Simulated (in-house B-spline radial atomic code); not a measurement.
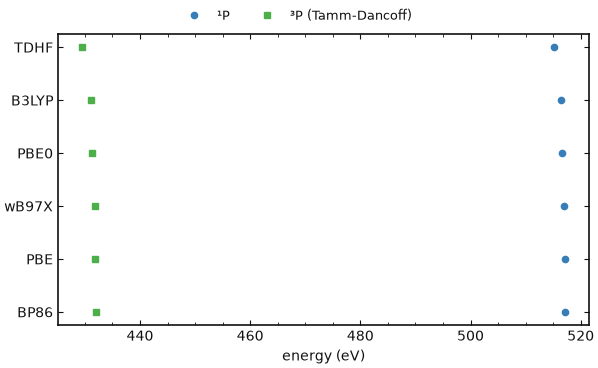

System: Hs⁶²⁺ in [Kr] 4d10. All runs are linear response, scalar-relativistic (spin-free X2C), without spin-orbit coupling, computed with an in-house B-spline radial code. The plot shows the lowest ¹P (full response) and ³P (Tamm-Dancoff) excitations, 4d→4f, by B3LYP, BP86, PBE, PBE0, TDHF and wB97X.

> How do the methods compare?

The ¹P energy runs from 515.1 eV (TDHF) to 517.1 eV (BP86), the ³P energy from 429.5 eV (TDHF) to 432.1 eV (BP86). The gap between the two (full singlet less Tamm-Dancoff triplet) is smallest for BP86 (85.1 eV) and largest for TDHF (85.6 eV). Spin-orbit splitting, absent here, is large and would split and mix these terms.

Time and hardware: 6 timed runs behind this took 2.7 to 4.2 s of wall time each (median 3.5 s), on one thread of Arm Neoverse N1. The hosts were shared with other jobs.
